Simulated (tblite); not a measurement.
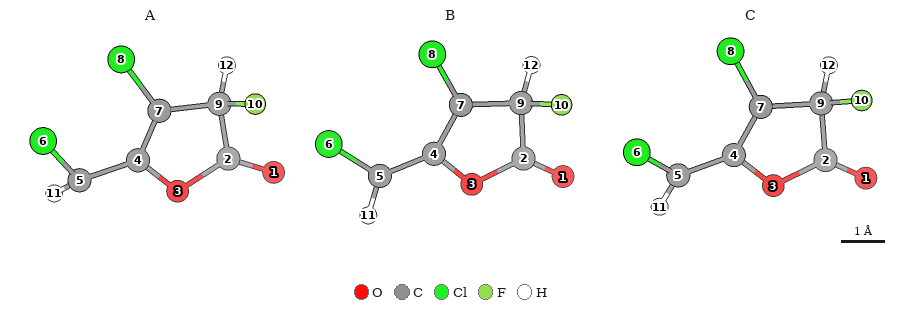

3 geometries from one relaxation of C$_{5}$H$_{2}$Cl$_{2}$FO$_{2}$ (multiplicity 2), in shuffled order. Style: ball-and-stick. Shown from a free direction.

Level of theory: tblite, GFN2-xTB geometry optimisation, gas phase. 

**Put them in the order of the run, from the start to the converged end.**

A, C, B. They are steps 0, 11, 48, at +128.3 kJ/mol, +12.2 kJ/mol relative to the last. The energy falls by 128.3 kJ/mol in 48 geometry steps. H11 moves most after the best rigid fit: 0.67 Å. By element the largest moves are H 0.67 Å, Cl 0.52 Å, O 0.28 Å, C 0.18 Å, F 0.15 Å. Some distances before and after: Cl6–Cl8 2.635 → 3.219 Å, C4–C5 1.464 → 1.371 Å, C7–Cl8 1.775 → 1.688 Å, C4–C7 1.320 → 1.392 Å. Bond angles that change, for instance: C4–C5–Cl6 114.3° → 122.9°, C5–C4–C7 125.1° → 133.1°, O3–C4–C5 123.4° → 116.9°. The run took 0.34 s on 1 thread of Arm Neoverse V2, with other jobs on the host.
